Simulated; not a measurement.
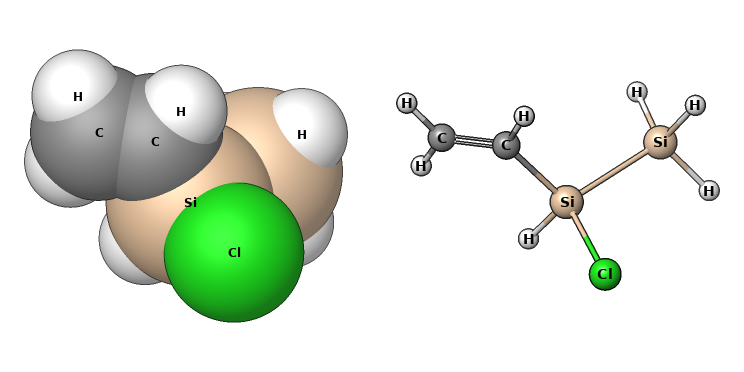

Two views of one molecule.

Description:

The molecule is C₂H₇ClSi₂. Its SMILES string is `C=C[Si@@H]([SiH3])Cl`. It has no ring. Among its groups: alkene, Si–H bond. The point group is C1. Coordination: 2 C trigonal planar; 2 Si tetrahedral.

More results for the same structure follow; atom numbers are the same in all pictures, views and colours differ. The geometry was computed by an optimisation with PBE0-D4/def2-TZVP.

### Geometry

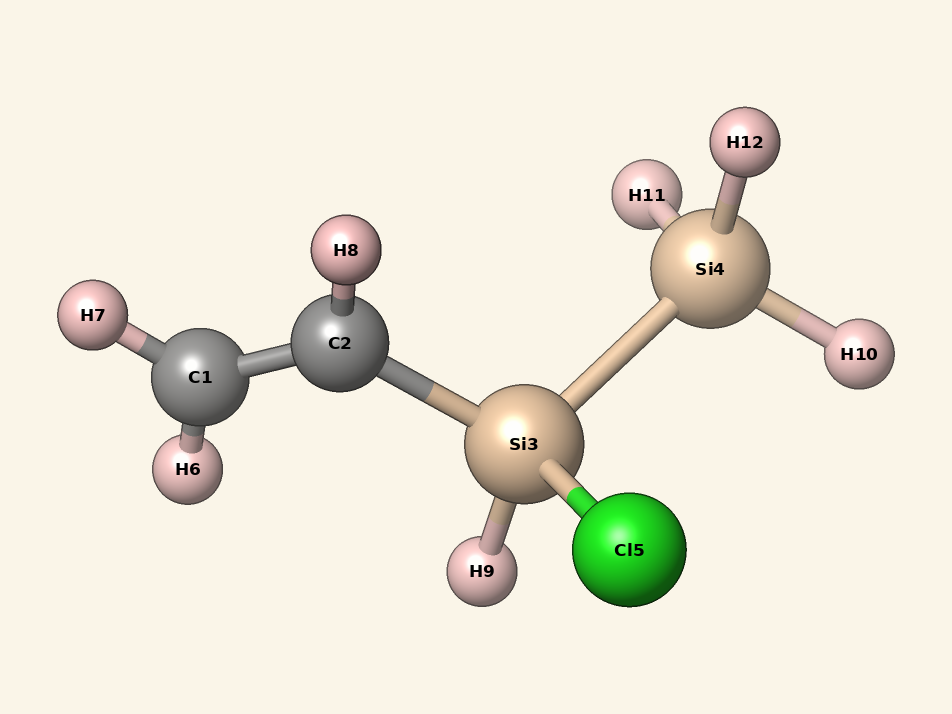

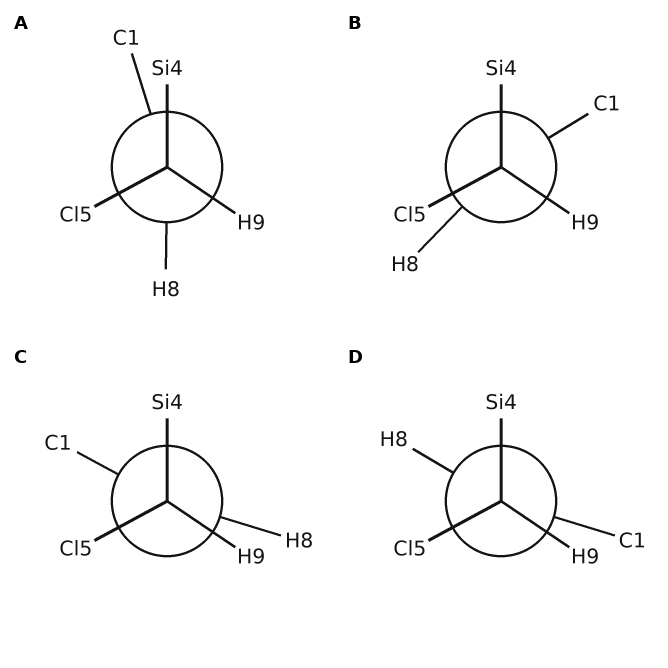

Atoms fade into the background with distance from the viewer. Bonds that would overlap in a projection are set slightly apart.

Question: Which Newman projection shows the view along Si3–C2, with Si3 in front?

Answer: D. The torsion angle Cl5–Si3–C2–C1 is −123°, anticlinal.

### Charges

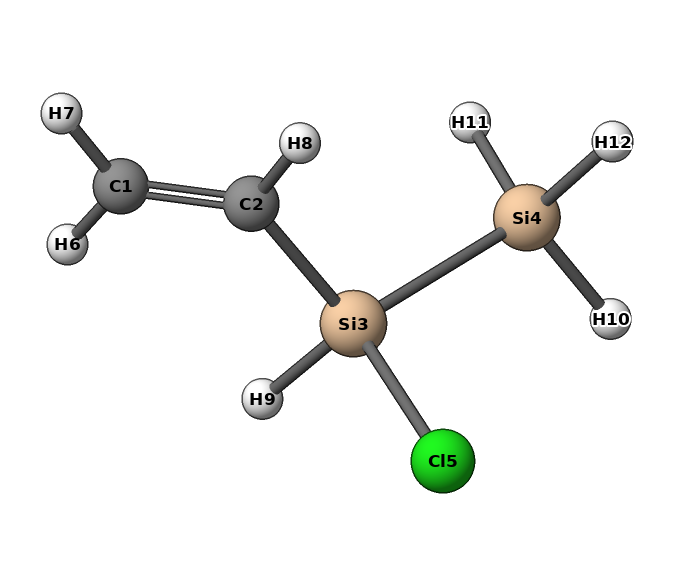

The questions are on Mulliken charges. Level of theory: RKS PBE-D4/def2-TZVPP.

Give the Mulliken charges atom by atom.

```
atom  value (e)
  C1      −0.17
  C2      −0.15
 Si3       0.37
 Si4       0.09
 Cl5      −0.23
  H6       0.09
  H7       0.10
  H8       0.09
  H9      −0.07
 H10      −0.03
 H11      −0.04
 H12      −0.04
```

### Levels of theory compared

Program: an electronic-structure code.

Compare HOMO energy (eV), HOMO–LUMO gap (eV) at these levels: B3LYP-D4/def2-TZVPP; B97M-V/def2-TZVPP; CAM-B3LYP-D4/def2-TZVPP; HSE06 (plane-wave form)-D4/def2-TZVPP; PBE-D4/def2-TZVPP; PBE0-D4/def2-QZVPP; PBE0-D4/def2-SVP; r2SCAN-D4/def2-TZVPP; r2SCAN0-D4/def2-TZVPP; r2SCANh-D4/def2-TZVPP; ωB97M-V/def2-QZVPP.

| level | HOMO energy (eV) | HOMO–LUMO gap (eV) |
| --- | --- | --- |
| B3LYP-D4/def2-TZVPP | −7.64 | 6.38 |
| B97M-V/def2-TZVPP | −7.06 | 5.22 |
| CAM-B3LYP-D4/def2-TZVPP | −9.12 | 9.19 |
| HSE06 (plane-wave form)-D4/def2-TZVPP | −7.45 | 5.99 |
| PBE-D4/def2-TZVPP | −6.72 | 4.69 |
| PBE0-D4/def2-QZVPP | −7.86 | 6.73 |
| PBE0-D4/def2-SVP | −7.81 | 6.88 |
| r2SCAN-D4/def2-TZVPP | −6.97 | 5.14 |
| r2SCAN0-D4/def2-TZVPP | −8.00 | 7.03 |
| r2SCANh-D4/def2-TZVPP | −7.38 | 5.90 |
| ωB97M-V/def2-QZVPP | −9.90 | 10.74 |

### Dipole moment

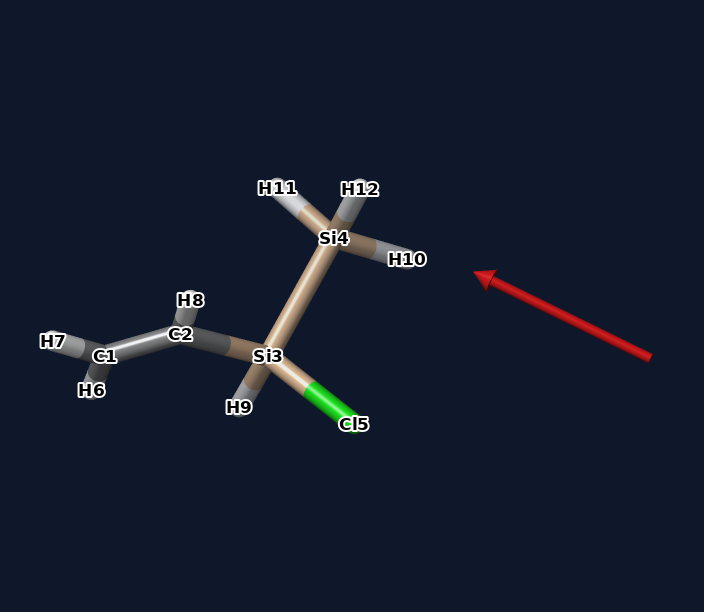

The arrow beside the molecule shows the direction of the dipole moment, from the negative to the positive end (its length means nothing). Level of theory: RKS PBE0-D4/def2-TZVP.

Question: Estimate the dipole moment.

Answer: 1.90 D; it points from the side of Cl5 to the side of H7 (the outermost atoms at the two ends).

### Vibrations

Harmonic vibrations computed with RKS PBE0-D4/def2-TZVP at a stationary point of the same level.

Question: How many vibrational modes are there, and where do they lie?

Answer: 30 modes: 65, 97, 115, 143, 166, 294, 406, 472, 504, 535, 581, 717, 758, 778, 875, 934, 935, 1007, 1021, 1042, 1288, 1440, 1666, 2211, 2216, 2226, 2232, 3132, 3151, 3217 cm⁻¹.

Mulliken values depend strongly on the basis set and can even reverse the polarity of a bond.

Timing: 13 timed runs behind this (inputs of 12 atoms) took 0.95 s to 2.4 min of wall time each (median 4.4 s), on 4 threads of Intel Xeon Platinum 8581C. Of these: PBE0-D4/def2-SVP single point, 0.95 s; r2SCAN-D4/def2-TZVPP single point, 3.5 s; r2SCAN0-D4/def2-TZVPP single point, 4.2 s; B97M-V/def2-TZVPP single point, 6.5 s; wB97M-V/def2-QZVPP single point, 16 s; PBE0-D4/def2-TZVP vibrational analysis, 2.4 min. Launch command: `dft run in.yaml --threads 4 --pin off --events-out ev --progress --plain --max-ram 10444MiB`. This isn't a like-for-like benchmark. The hosts were shared, and the program was a development build.
